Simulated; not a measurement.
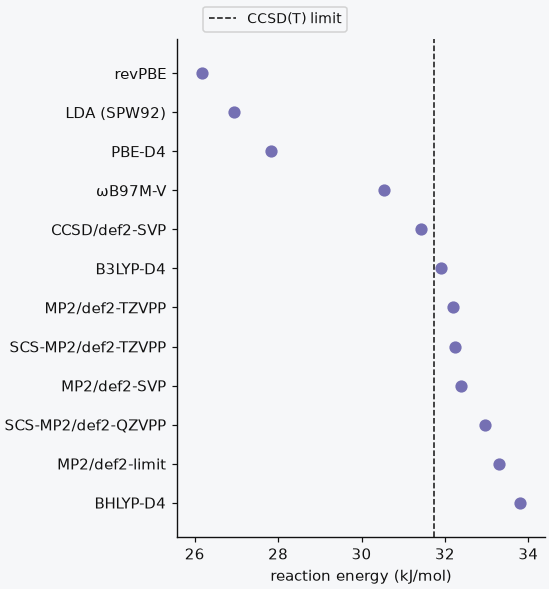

Electronic reaction energy of C₂H₇BS₂ (CCB(S)S) + AlSiH₄Cl ([SiH3][AlH][Cl]) → C₂H₆BClS (CCB(S)Cl) + AlSiH₅S ([SiH3][AlH][SH]) (SMILES in brackets) at several levels (functionals in def2-TZVPP unless a basis is named), isolated molecules at PBE0-D4 triple-zeta geometries, minima by their frequencies, no zero-point or thermal terms. The line is frozen-core CCSD(T) at the basis limit (MP2 extrapolated from triple and quadruple zeta, plus CCSD(T) less MP2 in a smaller set). No dispersion term is added to revPBE. The distance of CCSD/def2-SVP, MP2/def2-TZVPP, SCS-MP2/def2-TZVPP, MP2/def2-SVP and SCS-MP2/def2-QZVPP to the limit includes basis error.

> What range do the values span, the line included?

From 26.2 kJ/mol (revPBE) to 33.8 kJ/mol (BHLYP-D4).

> Which level comes closest to the line (CCSD(T) limit), and which misses most?

Closest B3LYP-D4 (31.9 kJ/mol), against 31.7 kJ/mol; farthest revPBE (26.2 kJ/mol).

Caveats: one conformer of each flexible molecule.
